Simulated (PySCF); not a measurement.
**C2F2S: NMR shielding calculation**

The run: NMR shielding calculation of C2F2S, SMILES FC(F)=C=S. Method and program: GIAO PBE0/pcX-1 NMR shielding, non-relativistic, gas phase (PySCF 2.14.0).

The geometry comes from this level: GFN2-xTB. Figures and captions count atoms from 1; the log counts them from 0 in places.

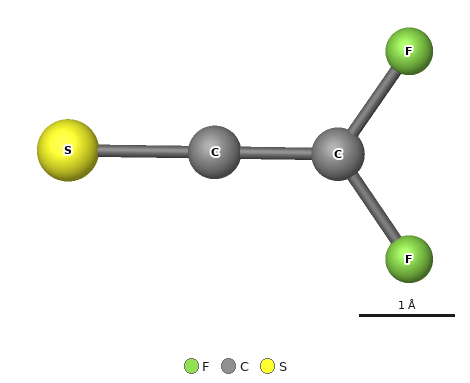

**Figure 1.** The input geometry (ball-and-stick view, seen on its broad side).

**Input**
```
{"job": {"kind": "nmr", "xc": "PBE0", "basis": "pcX-1", "pop": true}, "charge": 0, "multiplicity": 1}
F     -1.156518    -1.122637     0.513843
C     -0.491833    -0.008458     0.194796
F     -1.228284     1.079200     0.438622
C      0.721381     0.014382    -0.292673
S      2.163875     0.040365    -0.871773
```

The first line tells a small driver script what to run in PySCF; the rest is the geometry in Å.

Run as:
```bash
OMP_NUM_THREADS=1 python <driver script> task.json out
```

**Log**
```
coarse grid: 5968 points
cycle   1  E = -673.4381181073  dE =  6.025e-01  |g| = 7.410e-01  |ddm| = 2.546e+00
cycle   2  E = -673.3320753128  dE =  1.060e-01  |g| = 9.829e-01  |ddm| = 1.042e+00
cycle   3  E = -673.4908014812  dE = -1.587e-01  |g| = 2.050e-01  |ddm| = 7.862e-01
cycle   4  E = -673.4950211463  dE = -4.220e-03  |g| = 1.622e-01  |ddm| = 2.979e-01
cycle   5  E = -673.5019665447  dE = -6.945e-03  |g| = 1.190e-02  |ddm| = 1.367e-01
cycle   6  E = -673.5019852027  dE = -1.866e-05  |g| = 7.378e-03  |ddm| = 1.383e-02
cycle   7  E = -673.5019975683  dE = -1.237e-05  |g| = 8.677e-04  |ddm| = 6.276e-03
cycle   8  E = -673.5019977324  dE = -1.641e-07  |g| = 1.703e-04  |ddm| = 8.722e-04
final grid: 57376 points
cycle   9  E = -673.5215978348  dE = -1.715e-04  |g| = 9.371e-03  |ddm| = 1.524e-02
cycle  10  E = -673.5215381613  dE =  5.967e-05  |g| = 1.711e-02  |ddm| = 1.974e-02
cycle  11  E = -673.5216130676  dE = -7.491e-05  |g| = 1.850e-03  |ddm| = 1.533e-02
cycle  12  E = -673.5216139110  dE = -8.434e-07  |g| = 8.947e-04  |ddm| = 2.090e-03
cycle  13  E = -673.5216140653  dE = -1.544e-07  |g| = 1.607e-04  |ddm| = 6.058e-04
cycle  14  E = -673.5216140704  dE = -5.043e-09  |g| = 3.512e-05  |ddm| = 1.421e-04
cycle  15  E = -673.5216140706  dE = -2.376e-10  |g| = 8.425e-06  |ddm| = 3.136e-05
```

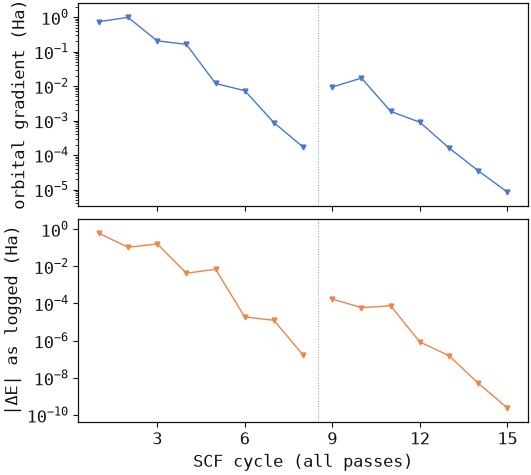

**Figure 2.** Convergence of the self-consistent field: orbital gradient and size of the energy change against the SCF cycle. The dotted line marks the change from a coarse to the final integration grid. The first 8 cycles use a coarse grid, the final grid takes over at cycle 9, and the field converges after 15 cycles in all.

```
converged SCF energy = -673.5216140706

GIAO shielding tensors (ppm)
atom      isotropic    diamagn.    paramagn.     s11        s22        s33       span
  0 F      355.396     475.335    -119.939     -2.036    252.040    816.185    818.220
  1 C      -79.565     245.538    -325.103   -307.818     -7.633     76.757    384.575
  2 F      355.027     475.331    -120.303     -2.410    252.200    815.292    817.703
  3 C     -243.476     258.211    -501.687   -660.684   -125.278     55.536    716.220
  4 S    -1106.898    1055.606   -2162.504  -3948.138    -78.384    705.828   4653.966
```

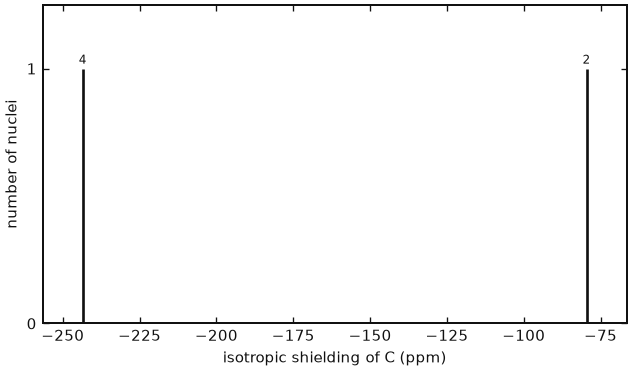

**Figure 3.** Isotropic shieldings of the carbon nuclei in this fixed geometry, labelled by atom number; shielding grows to the right, so chemical shift grows to the left. The least shielded is C4 (−243.5 ppm), the most shielded C2 (−79.6 ppm).

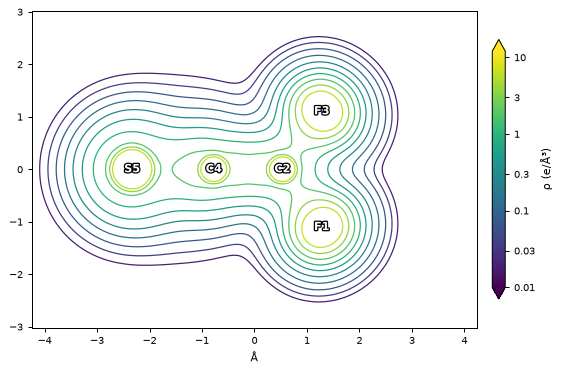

**Figure 4.** Electron density on the molecular plane. The section cuts through F, C and S sites. C–C (1.31 Å): ρ is about 2.4 e/Å³ halfway.

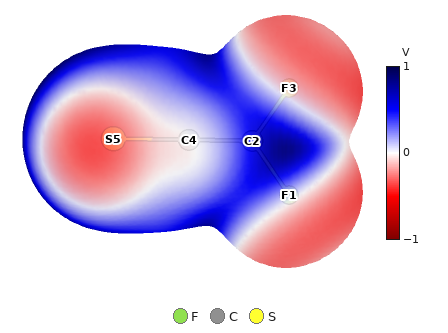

**Figure 5.** The molecular electrostatic potential painted on the density surface at 0.002 e/bohr³, seen face on; the colour scale runs from red (negative) to blue (positive). Its dipole moment is 0.88 D.

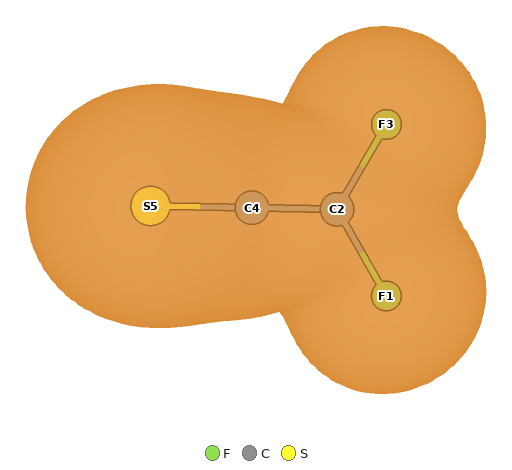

**Figure 6.** Isosurface of the electron density at 0.05 e/Å³ (orange), seen at a tilt. At this value the surface is in one piece. On the grid the lowest density along these lines, outside the cores, is 2.4 e/Å³ (C–C, 1.31 Å), 1.9 e/Å³ (C–F, 1.34 Å) and 1.6 e/Å³ (C–S, 1.55 Å).

**Results in brief**

```json
{"quantity": "outcome", "value": "converged"}
{"quantity": "total energy", "value": "−673.521614 hartree"}
{"quantity": "HOMO", "value": "−6.65 eV"}
{"quantity": "LUMO", "value": "−3.49 eV"}
{"quantity": "dipole moment", "value": "0.88 D"}
{"quantity": "isotropic shielding, F", "value": "355.0 to 355.4 ppm"}
{"quantity": "isotropic shielding, C", "value": "−243.5 to −79.6 ppm"}
{"quantity": "isotropic shielding, S", "value": "−1106.9 ppm"}
{"quantity": "hardware", "value": "1 CPU thread, shared host"}
{"quantity": "wall time", "value": "7.1 s"}
{"quantity": "peak memory", "value": "0.53 GiB"}
```

**Remarks**

Settings chosen away from the usual ones: PBE0/pcX-1.

Hardware: one thread of AMD EPYC 9R14. The machine was shared with other jobs.
